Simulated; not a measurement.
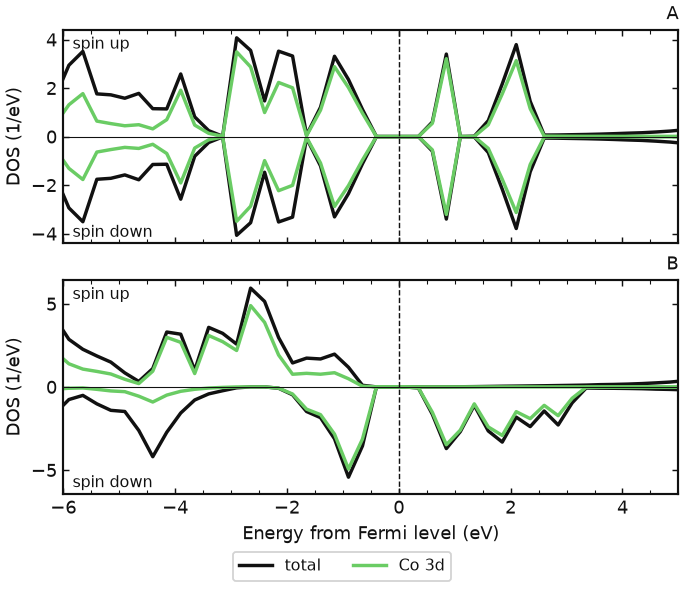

Spin-resolved densities of states of CoO, space group Fm-3m (No. 225), 4 atoms in the cell, a structure borrowed from another compound, in two magnetic states on the same cell (spin down negative; each from its own Fermi level). Computed with an electronic-structure code: DFT with r2SCAN, PAW plane waves, spin-polarised, 7×7×7 k mesh.

### Which panel is which state: ferromagnetic and antiferromagnetic?

A is antiferromagnetic (net moment 0.0 μB, local moments 5.5 μB in all, gap 1.03 eV); B is ferromagnetic (net moment 6.0 μB, local moments 6.0 μB in all, gap 0.96 eV). Unequal spin channels mark a net moment; equal ones mean that moments cancel or are absent.

### Which of these states is lowest in energy?

The antiferromagnetic one; the ferromagnetic state lies 40 meV an atom higher. Other orders weren't compared here.

The structure was built from a prototype or by substitution, so it need not be a known phase.

Run times: of two timed runs behind this (inputs of 4 atoms), the shorter took 40 s of wall time and the longer 2.1 min, on one thread (processor not recorded). The program was a development build.
